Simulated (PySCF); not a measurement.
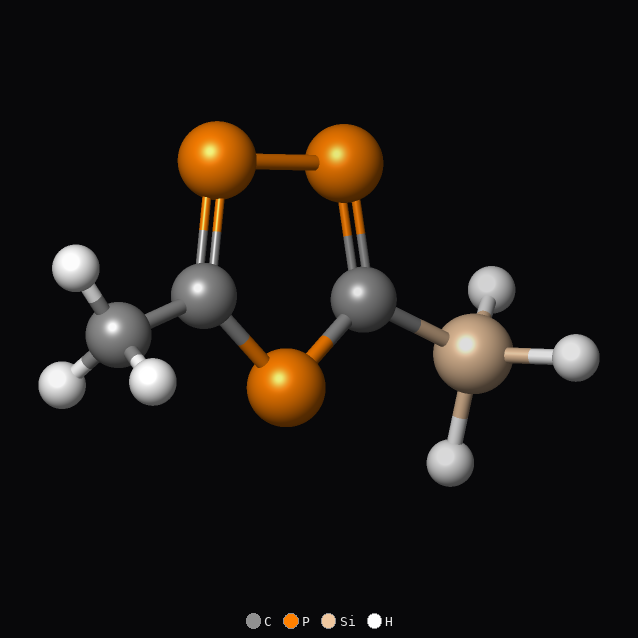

The species has charge −1 and is a spin singlet. Computed geometry: GFN2-xTB optimisation. No frequency run is at hand to confirm it as a minimum. Properties computed with ωB97X-D/def2-SVPD, gas phase (PySCF 2.14.0).

> Give the mean static polarisability at this level.

152.6 bohr³.

> Give the HOMO energy (Kohn–Sham orbital) at this level.

−3.29 eV.

The geometry is semi-empirical. Around P, Si such bond lengths and angles can be off by a tenth of an ångström or more and by several degrees, and values that hang on the shape move with them.

Timing: the TDDFT wB97X-D/def2-SVPD run behind this (13 atoms in its input) took 32 s of wall time on one thread of Arm Neoverse V2, with a peak memory of 0.87 GiB. The host was shared with other jobs.
